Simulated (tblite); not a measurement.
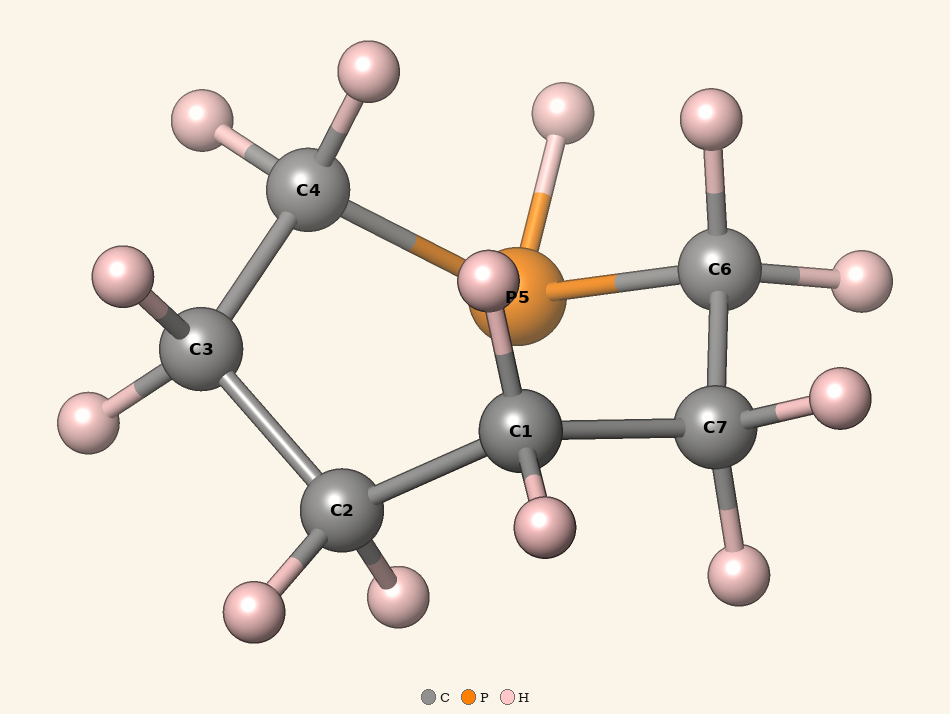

Distant atoms are faded towards the background colour. Computed geometry: GFN2-xTB optimisation. A GFN2-xTB frequency run at this geometry shows a minimum.

How is the 7-membered ring C1–C2–C3–C4–P5–C6–C7 puckered?

It is puckered. The Cremer–Pople amplitude Q is 1.06 Å.

Give the torsion angles round the ring, beginning with the bond from its second to its third atom.

54°, 36°, −89°, 77°, −59°, 70°, −101°.

Cost: the GFN2-xTB harmonic vibrations run behind this (20 atoms in its input) needed 1.1 s on one thread of Arm Neoverse N1, with a peak memory of 0.18 GiB. The host was shared with other jobs, which can slow a run.
